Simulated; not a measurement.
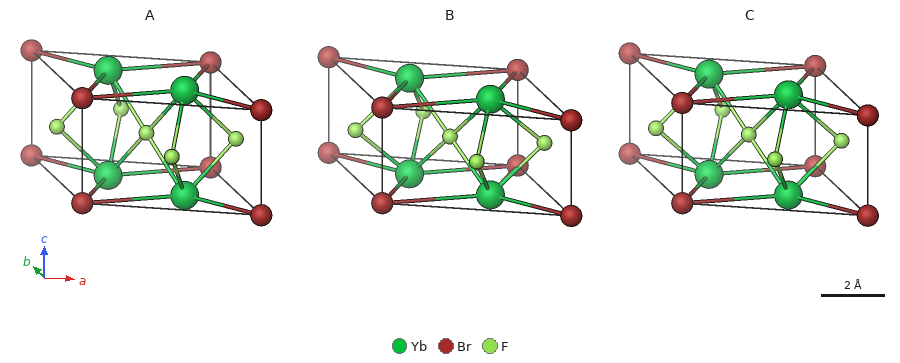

3 geometries from one relaxation of crystalline Yb2BrF3 (a generated structure, set up in P6/mmm), in shuffled order. The picture is a ball-and-stick view of the cell of the calculation, seen slightly off an axis.

The calculation used DFT PBE, scalar-relativistic, plane waves, PAW. Set-up: plane-wave cutoff 420 eV; k-point mesh 6 × 6 × 12; occupations gaussian; smearing width 0.1 eV; no spin polarisation; cell and atoms relaxed; force threshold 0.01 eV/Å; at most 80 steps.

Q: Put them in the order of the run, from the start to the converged end.

A: B, C, A. They are steps 0, 1, 9, at +0.519 eV per cell of the calculation, +0.164 eV per cell of the calculation relative to the last. No atom moves by more than 0.005 Å relative to the cell. The volume changes by −1.5 %, with a = b 6.189 → 5.862 Å (−5.3 %), c 3.155 → 3.467 Å (+9.9 %). Among the contacts that change: Yb–Yb 3.155 → 3.467 Å, Br–Br 3.155 → 3.467 Å, Yb–Yb 3.574 → 3.384 Å, Br–Yb 3.574 → 3.384 Å. Bond angles that change, for instance: Yb–F–Yb 82.9° → 91.4°, Yb–F–Yb 97.1° → 88.6°. The space group stays P6/mmm (No. 191). After 7 accepted moves (9 points after the start) the energy has fallen by 0.519 eV per cell of the calculation. All forces vanish by symmetry, so only the cell relaxes. The pressure goes from 2.24 to 0.01 GPa. At 2 points the geometry stayed and the basis and grid were re-selected for the new cell (energy shift of 24.4 meV per cell of the calculation at most each time). Cost: 2.9 min on 1 thread of Arm Neoverse V2 (shared host), peak memory 0.5 GiB.

Limits of the set-up: 4f states are treated without a Hubbard U.
